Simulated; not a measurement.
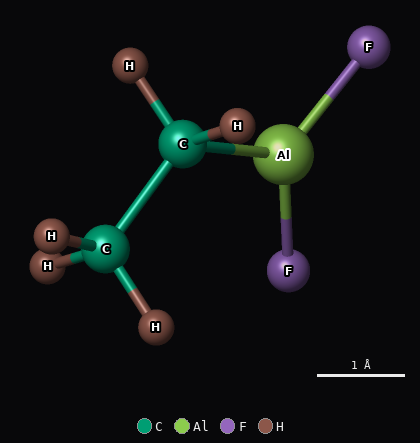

**Figure 1.** The input geometry (ball-and-stick view, seen at a tilt). Sticks mark near contacts.

Run report: C2H5AlF2, single-point calculation

- system: C2H5AlF2, SMILES C[CH2][Al]([F])[F]
- method: RKS CAM-B3LYP-d3bjatm/def2-TZVPD

The geometry comes from this level: PBE0-D4/def2-TZVP.

Input:
```yaml
crystal:
  periodic: [false, false, false]
  atoms:
    - {symbol: C, position_ang: [-0.440963, -0.925585, 0.852766]}
    - {symbol: C, position_ang: [0.324206, 0.337784, 0.458996]}
    - {symbol: Al, position_ang: [0.276641, 0.808493, -1.419709]}
    - {symbol: F, position_ang: [-0.504662, -0.115180, -2.534544]}
    - {symbol: F, position_ang: [1.021186, 2.160429, -1.988511]}
    - {symbol: H, position_ang: [-0.361490, -1.123230, 1.925251]}
    - {symbol: H, position_ang: [-0.064327, -1.807227, 0.329395]}
    - {symbol: H, position_ang: [-1.503836, -0.846824, 0.613462]}
    - {symbol: H, position_ang: [-0.043765, 1.205071, 1.020760]}
    - {symbol: H, position_ang: [1.380109, 0.255170, 0.745033]}
basis:
  gaussian: {orbitals: def2-TZVPD}
hamiltonian: {xc: {name: CAM-B3LYP}, dispersion: d3bjatm}
scf: {lower_state_search: light}
scf: {max_iter: 3}
```

Launch command:
```bash
dft run in.yaml --threads 4 --pin off --events-out ev --progress --plain --max-ram 10444MiB
```

Output:
```
Error: YAML parse error: error: line 18 column 1: duplicate mapping key: scf, set DuplicateKeyPolicy in Options if acceptable
  --> <input>:18:1
   |
16 | hamiltonian: {xc: {name: CAM-B3LYP}, dispersion: d3bjatm}
17 | scf: {lower_state_search: light}
18 | scf: {max_iter: 3}
   | ^ duplicate mapping key: scf, set DuplicateKeyPolicy in Options if acceptable
```

Outcome:

- outcome: refused by the program
- hardware: 4 threads of Arm Neoverse V2, 23 GiB of memory available, shared host

The input was spoiled on purpose: key. The program refused the input: “YAML parse error: error: line 18 column 1: duplicate mapping key: scf, set DuplicateKeyPolicy in Options if acceptable --> <input>:18:1 | 16 | hamiltonian: {xc: {name: CAM-B3LYP}, dispersion: d3bjatm} 17 | scf: {lower_state_search: light} 18 | scf: {max_iter: 3} | ^ duplicate mapping key: scf, set DuplicateKeyPolicy …”

Cost: the run behind this (10 atoms in its input) lasted 0.05 s of wall time on 4 threads of Arm Neoverse V2. The machine was shared, and the program was a development build.
